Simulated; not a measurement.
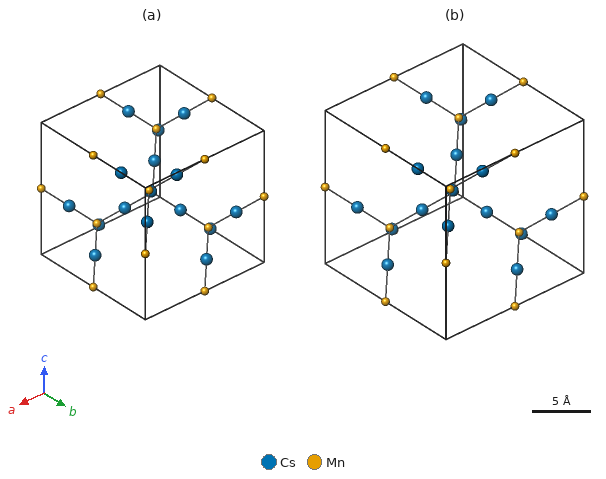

The structure of a crystal of Cs2Mn (built on the beta-cristobalite_227 type) (coarse preliminary run) before (left) and after (right) a relaxation, at one scale.

A ball-and-stick model of the conventional cell (4 times the calculation's cell), seen from a free direction. Lengths and directions refer to the drawn axes.

Case: beta-cristobalite type (Fd-3m, No. 227).

All numbers below come from DFT PBE, scalar-relativistic, plane waves, PAW.

Input file:
```yaml
crystal:
  lattice:
    - [0.0, 6.865589559, 6.865589559]
    - [6.865589559, 0.0, 6.865589559]
    - [6.865589559, 6.865589559, 0.0]
  atoms:
    - { symbol: Cs, position: [0.625, 0.625, 0.625] }
    - { symbol: Cs, position: [0.125, 0.625, 0.625] }
    - { symbol: Cs, position: [0.625, 0.625, 0.125] }
    - { symbol: Cs, position: [0.625, 0.125, 0.625] }
    - { symbol: Mn, position: [0.5, 0.5, 0.5], spin: 1.39 }
    - { symbol: Mn, position: [0.75, 0.75, 0.75], spin: 1.39 }
basis:
  ecutwfc: 420
kpoints:
  mp_grid: { grid: [2, 2, 2] }
hamiltonian:
  xc: pbe
scf:
  occupations: { method: gaussian, width: 0.1 }
  lower_state_search: "off"
output:
  forces: true
  stress: true
  eigenvalues: true
  populations: true
magnetization:
  spin_polarized: true
relax:
  adjacent_minimum: "off"
  f_tol: 0.04
  max_steps: 70
  cell: { stress_tol: 0.4 }
```

Launched with:
```bash
dft run input.yaml --threads 1 --pin off --max-ram 2560MiB --backend cpu --events-out ev --progress --plain --runs-dir out
```

### Describe what moved and what it gained.

After 4 accepted moves (5 points after the start) the energy has fallen by 219 meV per atom. All forces vanish by symmetry, so only the cell relaxes. The pressure goes from 0.98 to 0.20 GPa. At 1 point the geometry stayed and the basis and grid were re-selected for the new cell (energy shift of 25.9 meV per atom at most each time). The atoms keep their places relative to the cell (all moves are under 0.005 Å). The drawn cell changes as follows: a = b = c 13.731 → 15.950 Å (+16.2 %); the volume changes by +56.7 %. Among the contacts that change: Cs1–Mn5 2.973 → 3.453 Å. The space group stays Fd-3m (No. 227). Cost: 3.3 min on 1 thread of Intel(R) Xeon(R) Platinum 8259CL CPU @ 2.50GHz (Skylake/Cascade Lake) (shared host), peak memory 1.4 GiB.
